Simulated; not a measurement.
**BH3SCl2: geometry relaxation**

BH3SCl2, computed with RHF/def2-SVP.

The input holds or restrains some coordinates. It belongs to a series of runs on one base structure; here: pulled along the bonds that form and break, towards end B. Figures and captions count atoms from 1; the log counts them from 0 in places.

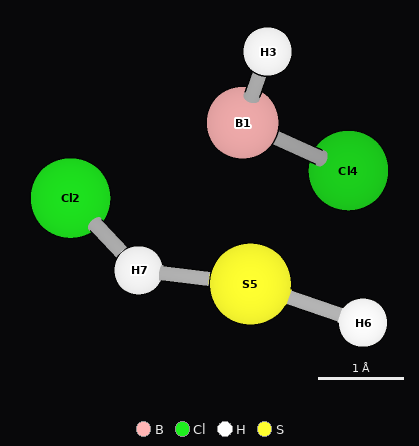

**Figure 1.** The input geometry (ball-and-stick view, seen at a tilt; atoms are numbered from 1 in the order of the input). Bond lengths as drawn: B–Cl 1.86 Å, B–H 1.19 Å, Cl–H 1.34 Å and H–S 1.38 to 1.40 Å.

Key numbers:

```json
{"quantity": "outcome", "value": "converged under the restraints of the input"}
{"quantity": "total energy", "value": "−36533.7937 eV"}
{"quantity": "mean-field energy", "value": "−36533.7937 eV"}
{"quantity": "largest force (length of the vector) at the end, held atoms and coordinates included", "value": "1.581 eV/Å"}
{"quantity": "hardware", "value": "1 thread of Arm Neoverse V1, 24 GiB of memory available, shared host"}
{"quantity": "wall time", "value": "17 s"}
{"quantity": "peak memory", "value": "0.15 GiB"}
```

The input:
```yaml
crystal:
  periodic: [false, false, false]
  atoms:
    - { symbol: B, position_ang: [0.0, 0.0, 0.0] }
    - { symbol: Cl, position_ang: [0.0, 0.0, 2.21] }
    - { symbol: H, position_ang: [1.0305, 0.0, -0.595] }
    - { symbol: Cl, position_ang: [-1.6108, 0.0, -0.93] }
    - { symbol: S, position_ang: [-0.2805, -2.0593, 0.6906] }
    - { symbol: H, position_ang: [-0.8397, -2.8254, -0.3392] }
    - { symbol: H, position_ang: [-0.1737, -1.2753, 1.8263] }
basis:
  gaussian: { orbitals: def2-SVP }
hamiltonian:
  xc: hf
relax:
  f_tol: 0.15
  max_steps: 25
  restrain:
    - { distance: [0, 4], at: 1.89, k: 30.0 }
    - { distance: [6, 1], at: 1.37, k: 30.0 }
    - { distance: [0, 1], at: 3.06, k: 30.0 }
    - { distance: [6, 4], at: 2.6, k: 30.0 }
```

Run as:
```bash
dft run input.yaml --threads 1 --pin off --max-ram 2048MiB --backend cpu --events-out ev --progress --plain --runs-dir out
```

Output:
```
The last accepted step is kept in [file] (removed where the run ends without a failure and the disk answers)
Engine: dft, aarch64-unknown-linux-gnu
Functional definition: HF
  exchange = exact_x
  correlation = 0
850 factors; integrals over basis functions are off by at most 3.5e-4 eV
mean field evaluation 1: about -36527.1956 eV, gradient 2.0e1 eV
mean field evaluation 2: about -36527.3316 eV, gradient 2.0e1 eV
mean field evaluation 4: about -36528.9404 eV, gradient 2.5e0 eV
mean field evaluation 8: about -36528.9840 eV, gradient 1.9e-1 eV
mean field -36528.98430689 eV, -1342.4154130435 hartree, gradient 2.5e-5 eV, S^2 0.000000; 0 other end points of the search recorded, 0 dependent functions left out
the calculation of the forces begins
reference -36528.98430689 eV, -1342.4154130435 hartree; 29, 29 occupied and 54, 54 virtual orbitals, 850 factors
relax step   1: F+E_penalty+E_count = -36528.98430689 eV  Δ(F+E_penalty+E_count) = +0.000e0 eV  max|allowed force component| = 6.825e0 eV/Å  E_restraint = 34.37315162 eV  max|allowed force component, restraints' pulls added| = 3.959e1 eV/Å  Δτ_max = 0.0000 Å  (37 SCF iters, accepted)
  distance B 0 - S 4 = 2.1901 Å
  distance H 6 - Cl 1 = 1.3431 Å
  distance B 0 - Cl 1 = 2.2100 Å
  distance H 6 - S 4 = 1.3842 Å
these checks for a lower state are left out or cut short: starts, cluster_reference, orbital_swaps, neighbouring_geometries, increment
850 factors; integrals over basis functions are off by at most 8.3e-4 eV
mean field evaluation 16: about -36530.9591 eV, gradient 6.4e-1 eV
mean field -36530.96054825 eV, -1342.4880385739 hartree, gradient 6.5e-5 eV, S^2 0.000000; 0 other end points of the search recorded, 0 dependent functions left out
[... from here on the field's lines of each further geometry are left out, up to the last ...]
relax step   2: F+E_penalty+E_count = -36530.96054825 eV  Δ(F+E_penalty+E_count) = -1.976e0 eV  max|allowed force component| = 4.802e0 eV/Å  E_restraint = 15.96468139 eV  max|allowed force component, restraints' pulls added| = 2.333e1 eV/Å  Δτ_max = 0.1916 Å  (39 SCF iters, accepted)
relax step   3: F+E_penalty+E_count = -36531.93693690 eV  Δ(F+E_penalty+E_count) = -9.764e-1 eV  max|allowed force component| = 4.263e0 eV/Å  E_restraint = 5.55661981 eV  max|allowed force component, restraints' pulls added| = 1.381e1 eV/Å  Δτ_max = 0.1947 Å  (33 SCF iters, accepted)
relax step   4: F+E_penalty+E_count = -36532.99117832 eV  Δ(F+E_penalty+E_count) = -1.054e0 eV  max|allowed force component| = 2.992e0 eV/Å  E_restraint = 0.80764981 eV  max|allowed force component, restraints' pulls added| = 5.505e0 eV/Å  Δτ_max = 0.1948 Å  (32 SCF iters, accepted)
relax step   5: F+E_penalty+E_count = -36533.58288912 eV  Δ(F+E_penalty+E_count) = -5.917e-1 eV  max|allowed force component| = 1.925e0 eV/Å  E_restraint = 0.03172736 eV  max|allowed force component, restraints' pulls added| = 1.102e0 eV/Å  Δτ_max = 0.1945 Å  (33 SCF iters, accepted)
relax step   6: F+E_penalty+E_count = -36533.72026423 eV  Δ(F+E_penalty+E_count) = -1.374e-1 eV  max|allowed force component| = 1.728e0 eV/Å  E_restraint = 0.03629773 eV  max|allowed force component, restraints' pulls added| = 6.511e-1 eV/Å  Δτ_max = 0.2000 Å  (32 SCF iters, accepted)
relax step   7: F+E_penalty+E_count = -36533.70196727 eV  Δ(F+E_penalty+E_count) = +1.830e-2 eV  max|allowed force component| = 2.274e0 eV/Å  E_restraint = 0.02202781 eV  max|allowed force component, restraints' pulls added| = 1.815e0 eV/Å  Δτ_max = 0.1954 Å  (32 SCF iters, rejected (line search))
relax step   8: F+E_penalty+E_count = -36533.75505164 eV  Δ(F+E_penalty+E_count) = -3.479e-2 eV  max|allowed force component| = 1.775e0 eV/Å  E_restraint = 0.03620658 eV  max|allowed force component, restraints' pulls added| = 6.354e-1 eV/Å  Δτ_max = 0.0977 Å  (32 SCF iters, accepted)
relax step   9: F+E_penalty+E_count = -36533.78517644 eV  Δ(F+E_penalty+E_count) = -3.012e-2 eV  max|allowed force component| = 1.630e0 eV/Å  E_restraint = 0.04317699 eV  max|allowed force component, restraints' pulls added| = 3.353e-1 eV/Å  Δτ_max = 0.0993 Å  (33 SCF iters, accepted)
the calculation of the forces begins
reference -36533.79369838 eV, -1342.5921549206 hartree; 29, 29 occupied and 54, 54 virtual orbitals, 850 factors
relax step  10: F+E_penalty+E_count = -36533.79369838 eV  Δ(F+E_penalty+E_count) = -8.522e-3 eV  max|allowed force component| = 1.522e0 eV/Å  E_restraint = 0.04791178 eV  max|allowed force component, restraints' pulls added| = 1.228e-1 eV/Å  Δτ_max = 0.0317 Å  (32 SCF iters, accepted)
```

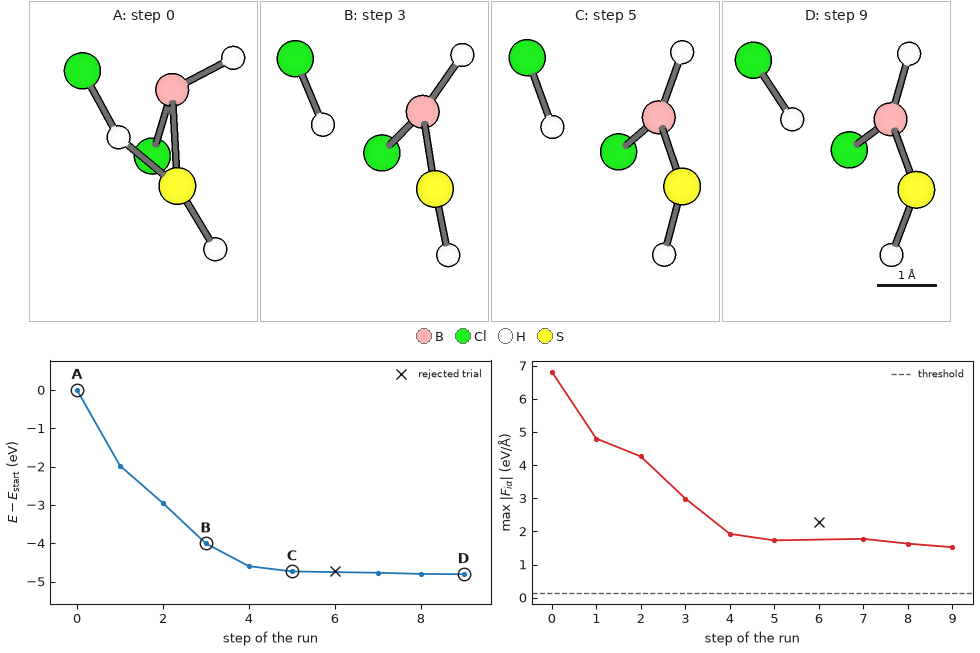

**Figure 2.** Frames of the restrained relaxation (ball-and-stick view, seen at a tilt) above the curves, on which the letters mark them (the first geometry is step 0 here and step 1 in the log).

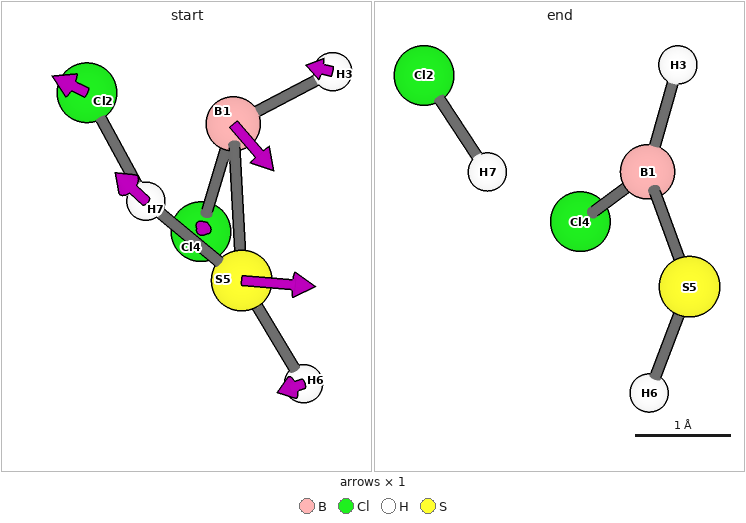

**Figure 3.** Before (left) and after (right) the restrained relaxation, at one scale (ball-and-stick view, seen at a tilt). The pink arrows give the displacements, at true length. S5 moves most after the best rigid fit: 0.80 Å. Largest moves by element: S 0.80 Å, B 0.67 Å, H 0.54 Å, Cl 0.43 Å. Among the contacts that change: S5–H7 1.384 → 2.603 Å, B1–S5 2.190 → 1.860 Å, B1–Cl4 1.860 → 1.756 Å, S5–H6 1.400 → 1.336 Å. Bonds break: S5–H7 (1.38 → 2.60 Å). Among the angles that change: Cl4–B1–S5 92.7° → 121.5°, H3–B1–S5 105.6° → 117.3°, B1–S5–H6 109.5° → 99.1°. The energy falls by 4.809 eV in 9 geometry steps. The largest force component goes from 6.8 to 1.5 eV/Å. The line search rejected the trial step at point 6 (counted from 0) and went back. (Atoms are counted from 1 in the order of the input.)

```
  distance B 0 - S 4 = 1.8598 Å
  distance H 6 - Cl 1 = 1.3239 Å
  distance B 0 - Cl 1 = 3.0722 Å
  distance H 6 - S 4 = 2.6032 Å
850 factors; integrals over basis functions are off by at most 4.2e-4 eV
mean field -36533.79369838 eV, -1342.5921549206 hartree, gradient 6.3e-5 eV, S^2 0.000000; 1 other end points of the search recorded, 0 dependent functions left out
the calculation of the forces begins
reference -36533.79369838 eV, -1342.5921549206 hartree; 29, 29 occupied and 54, 54 virtual orbitals, 850 factors
Total energy: -36533.79369838 eV, -1342.5921549206 hartree
Atom 0 at    -0.065201    -0.522840    -0.406984 Å, force     0.115965    -1.010410    -0.194425 eV/Å
Atom 1 at    -0.075375     0.216625     2.574869 Å, force    -0.005871    -1.382371     0.023883 eV/Å
Atom 2 at     0.912732     0.145086    -0.345064 Å, force    -0.033837     0.004321     0.012896 eV/Å
Atom 3 at    -1.564786     0.129911    -1.045626 Å, force     0.018214     0.015111     0.041437 eV/Å
Atom 4 at     0.103288    -2.323318     0.027319 Å, force    -0.081004     0.812241    -0.338864 eV/Å
Atom 5 at    -1.139998    -2.725328    -0.251515 Å, force     0.010194     0.038996     0.028761 eV/Å
Atom 6 at    -0.044861    -1.080135     2.309701 Å, force    -0.023661     1.522111     0.426313 eV/Å
Dipole moment:    -0.054767    -0.276701    -0.047064 e Å
```

Trajectory as extended XYZ (Å, eV, eV/Å), 10 frames, from step=1 to step=10:
```
7
Properties=species:S:1:pos:R:3:forces:R:3 step=1 energy=-36528.98431
B     0.0000    0.0000    0.0000   -2.2642  -4.7787  -0.4994
Cl    0.0000    0.0000    2.2100    0.9953   4.9750   0.9172
H     1.0305    0.0000   -0.5950    0.1453   1.2470   0.6983
Cl   -1.6108    0.0000   -0.9300    0.9879   1.9461   0.5830
S    -0.2805   -2.0593    0.6906    0.9969  -3.9541  -6.8249
H    -0.8397   -2.8254   -0.3392    0.2451   0.7444   1.5392
H    -0.1737   -1.2753    1.8263   -1.1063  -0.1797   3.5866
7
Properties=species:S:1:pos:R:3:forces:R:3 step=2 energy=-36530.96055
B    -0.0217   -0.1175   -0.1273   -2.4391  -4.8021  -1.1164
Cl    0.0122    0.0641    2.3901    0.2632   0.7431   0.0142
H     1.0416    0.0140   -0.5986    0.4052   1.3368   0.4657
Cl   -1.6223    0.0232   -0.9407    0.6362   1.9501   0.1307
S    -0.2568   -2.1016    0.5052    2.4949   0.5816   0.4837
H    -0.8540   -2.8435   -0.3603   -1.0195  -0.3359  -1.2884
H    -0.1731   -1.1987    1.9943   -0.3409   0.5266   1.3105
7
Properties=species:S:1:pos:R:3:forces:R:3 step=3 energy=-36531.93694
B    -0.0497   -0.2349   -0.2476   -1.3259  -4.2631  -1.1410
Cl    0.0210    0.1068    2.5114    0.1038   0.2438   0.1851
H     1.0458    0.0309   -0.5942   -0.0313   1.1531   0.5119
Cl   -1.6248    0.0480   -0.9459   -0.1252   1.8665  -0.3799
S    -0.2154   -2.1288    0.3586    3.8592   1.9364   2.9300
H    -0.8761   -2.8534   -0.3956   -2.3835  -1.2462  -2.6977
H    -0.1750   -1.1287    2.1760   -0.0970   0.3095   0.5916
7
Properties=species:S:1:pos:R:3:forces:R:3 step=4 energy=-36532.99118
B    -0.0713   -0.3643   -0.3545   -0.1216  -2.6998  -0.8341
Cl    0.0342    0.1704    2.5948   -0.0504  -0.3013   0.1767
H     1.0352    0.0576   -0.5761   -0.7454   0.5973   0.4903
Cl   -1.6333    0.0922   -0.9571   -0.2163   1.2512  -0.3834
S    -0.1159   -2.1709    0.2384    2.9917   0.9538   1.6452
H    -0.9317   -2.8621   -0.4473   -1.9130  -0.3854  -1.3904
H    -0.1913   -1.0829    2.3646    0.0549   0.5842   0.2957
7
Properties=species:S:1:pos:R:3:forces:R:3 step=5 energy=-36533.58289
B    -0.0680   -0.4739   -0.4139   -0.1359  -1.1488  -0.4029
Cl    0.0470    0.2224    2.5936   -0.4122  -1.7158   0.0985
H     0.9906    0.0927   -0.5340   -0.7072   0.1473   0.2425
Cl   -1.6422    0.1457   -0.9644    0.6796   0.0521   0.0945
S     0.0434   -2.2519    0.1615    0.3379   0.4034  -0.5008
H    -1.0101   -2.8147   -0.4407   -0.1700   0.3363   0.1844
H    -0.2350   -1.0804    2.4605    0.4078   1.9255   0.2837
7
Properties=species:S:1:pos:R:3:forces:R:3 step=6 energy=-36533.72026
B    -0.0720   -0.4755   -0.4202    0.1863  -1.1929  -0.3467
Cl    0.0629    0.1731    2.5909   -0.4310  -1.5125   0.0803
H     0.9411    0.1671   -0.4399   -0.4612  -0.0274   0.1169
Cl   -1.6015    0.1142   -1.0745    0.2753   0.0792   0.1603
S     0.1058   -2.2666    0.0838   -0.0649   0.6791  -0.4364
H    -1.0911   -2.7595   -0.2663    0.0758   0.2460   0.0623
H    -0.2194   -1.1128    2.3888    0.4198   1.7284   0.3633
7
Properties=species:S:1:pos:R:3:forces:R:3 step=7 energy=-36533.70197 accepted=F
B    -0.0223   -0.5245   -0.4597    0.0505  -0.6842   0.2451
Cl   -0.1204    0.2006    2.5291   -0.0350  -2.1024  -0.0258
H     0.9517    0.1659   -0.3931   -0.1840  -0.2025  -0.1993
Cl   -1.5733    0.1488   -0.9592    0.2116  -0.0971  -0.0485
S     0.1612   -2.3186   -0.0045   -1.1384   0.5093  -0.5199
H    -1.1549   -2.7008   -0.1392    1.0650   0.3031   0.0510
H    -0.1162   -1.1314    2.2894    0.0303   2.2737   0.4974
7
Properties=species:S:1:pos:R:3:forces:R:3 step=8 energy=-36533.75505
B    -0.0739   -0.4910   -0.4245    0.1505  -1.0752  -0.2351
Cl    0.0060    0.1832    2.5751   -0.2242  -1.5605   0.1330
H     0.9174    0.1706   -0.3990   -0.2350  -0.0079   0.0534
Cl   -1.5800    0.1150   -1.1077    0.1520   0.0395   0.1210
S     0.0991   -2.2777    0.0738   -0.1210   0.6952  -0.4430
H    -1.1189   -2.7295   -0.2527    0.0776   0.1339   0.0510
H    -0.1238   -1.1306    2.3978    0.2001   1.7750   0.3198
7
Properties=species:S:1:pos:R:3:forces:R:3 step=9 energy=-36533.78518
B    -0.0652   -0.5189   -0.4078    0.0799  -0.9985  -0.2307
Cl   -0.0522    0.2154    2.5768   -0.0688  -1.4817   0.0214
H     0.9131    0.1507   -0.3571   -0.0555  -0.0053   0.0320
Cl   -1.5684    0.1265   -1.0524    0.0650   0.0028   0.0679
S     0.1038   -2.3172    0.0363   -0.0912   0.7918  -0.3540
H    -1.1339   -2.7285   -0.2579    0.0297   0.0613   0.0389
H    -0.0715   -1.0881    2.3249    0.0409   1.6296   0.4245
7
Properties=species:S:1:pos:R:3:forces:R:3 step=10 energy=-36533.79370
B    -0.0652   -0.5228   -0.4070    0.1160  -1.0104  -0.1944
Cl   -0.0754    0.2166    2.5749   -0.0059  -1.3824   0.0239
H     0.9127    0.1451   -0.3451   -0.0338   0.0043   0.0129
Cl   -1.5648    0.1299   -1.0456    0.0182   0.0151   0.0414
S     0.1033   -2.3233    0.0273   -0.0810   0.8122  -0.3389
H    -1.1400   -2.7253   -0.2515    0.0102   0.0390   0.0288
H    -0.0449   -1.0801    2.3097   -0.0237   1.5221   0.4263
```
